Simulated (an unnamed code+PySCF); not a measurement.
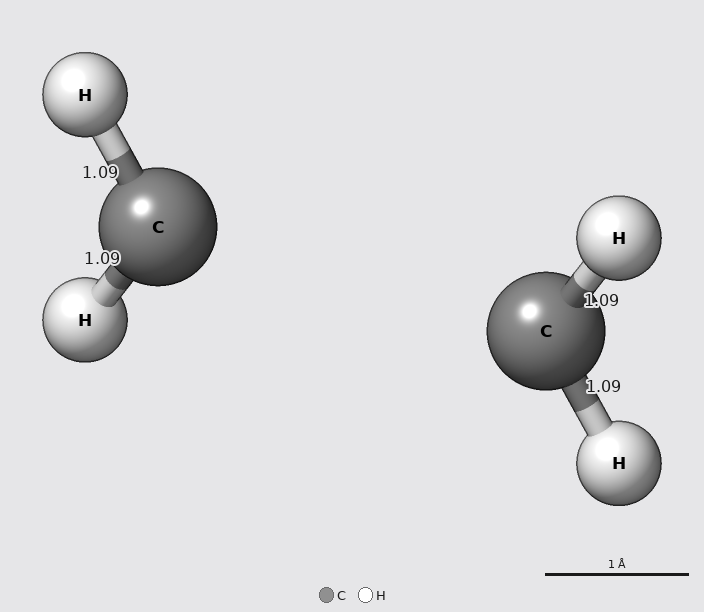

The species is neutral and a spin singlet. Geometry: a fixed input geometry, not necessarily a minimum. Basis: STO-3G. Computed at fixed atoms with the unnamed code. R, U and RO name restricted, unrestricted and restricted open-shell orbitals; core potentials come with def2 and Stuttgart sets past Kr, some runs use density fitting (about 1 meV), and each entry rests on the lowest determinant that the runs found.

```xyz
6
charge 0, multiplicity 1
C     0.0000    0.0000   -0.6653
C     0.0000    0.0000    2.3951
H     0.0000   -0.9311   -1.2403
H     0.0000    0.9311   -1.2403
H     0.0000   -0.9311    2.9701
H     0.0000    0.9311    2.9701
```

Give total energies (hartree), correlation energies and ⟨S²⟩ of the determinant for R-FCI (2 frozen); R-PBE0; U-CCSD(T) (2 frozen); U-MP2 (2 frozen); U-PBE0.

| method | energy (Eh) | correlation (mEh) | ⟨S²⟩ |
| --- | --- | --- | --- |
| U-MP2 (2 frozen) | -76.9191 | -49.1 | 2.01 |
| U-CCSD(T) (2 frozen) | -76.9479 | -77.8 | 2.01 |
| R-FCI (2 frozen) | -76.9496 | – | 0.00 |
| R-PBE0 | -77.0851 | – | 0.00 |
| U-PBE0 | -77.2062 | – | 1.96 |
